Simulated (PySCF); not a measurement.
# C₃H₉FSSi (SMILES FCSCC[SiH3]): what the fields show

```xyz
15

F     1.2221    1.2943    1.4553
C     2.0068    0.9677    0.3872
S     1.0700    0.7902   -1.1510
C     0.3713   -0.8801   -0.9247
C    -0.6572   -0.9498    0.1858
Si   -2.0189    0.3806    0.0226
H     2.7215    1.7803    0.2409
H     2.5111    0.0270    0.6242
H     1.2111   -1.5613   -0.7653
H    -0.0832   -1.1044   -1.8897
H    -1.1002   -1.9478    0.1711
H    -0.1616   -0.8468    1.1521
H    -1.5362    1.6751    0.4882
H    -3.1421   -0.0654    0.8491
H    -2.4191    0.4483   -1.3847
```

Geometry: GFN2-xTB.

The calculation used wB97X-D/def2-SVPD, SCF density, gas phase (PySCF 2.14.0).

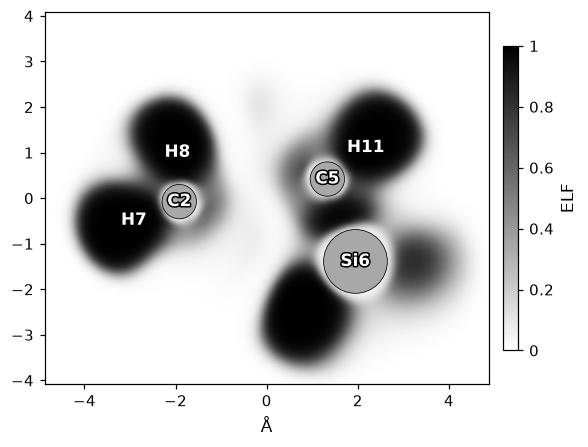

Figure 1. ELF on the plane of atoms Si6, C5 and H11. Grey discs cover the atomic cores.

Q: What do the fields say about this system?

A: The section cuts through C, Si and H sites. C–Si (1.91 Å): the ELF peaks at about 0.95 between the atoms, as expected for a shared electron pair. C–H (1.09 Å): the ELF climbs to about 1 towards the hydrogen, as it does in any bond to H: a covalent bond by its length.

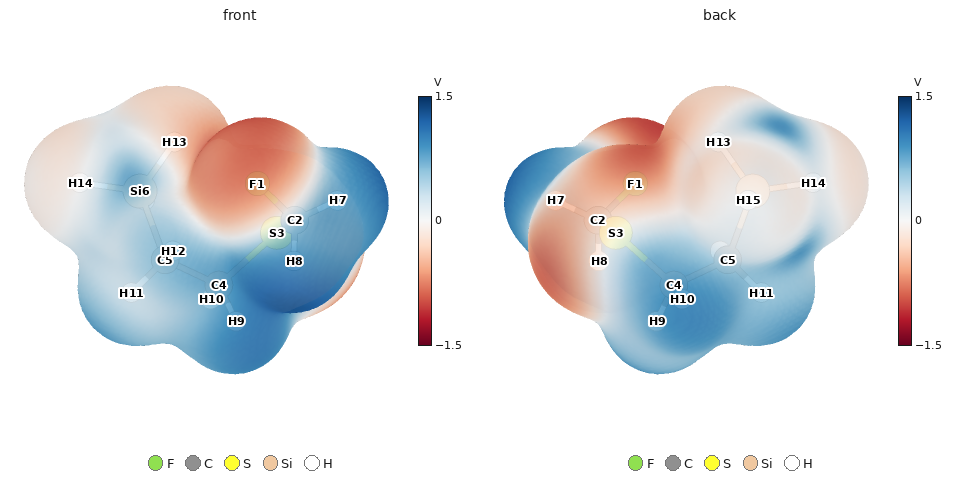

Figure 2. The electrostatic potential painted on the density surface at 0.002 e/bohr³, seen from the front and from behind; red is negative and blue positive.

Q: Which sites attract a positive test charge, and which a negative one?

A: A positive charge is drawn to the negative regions and a negative charge to the positive ones. The most negative region (about −1.0 V, or −23 kcal/mol for a unit charge) lies over F1, the most positive (about +1.3 V, or +30 kcal/mol for a unit charge) over H8.

Q: What dipole moment does the calculation give?

A: Its dipole moment is 2.13 D.

Time and hardware: the TDDFT wB97X-D/def2-SVPD run behind this (15 atoms in its input) took 78 s on one thread of Arm Neoverse N1, with a peak memory of 0.88 GiB. The host was shared with other jobs.
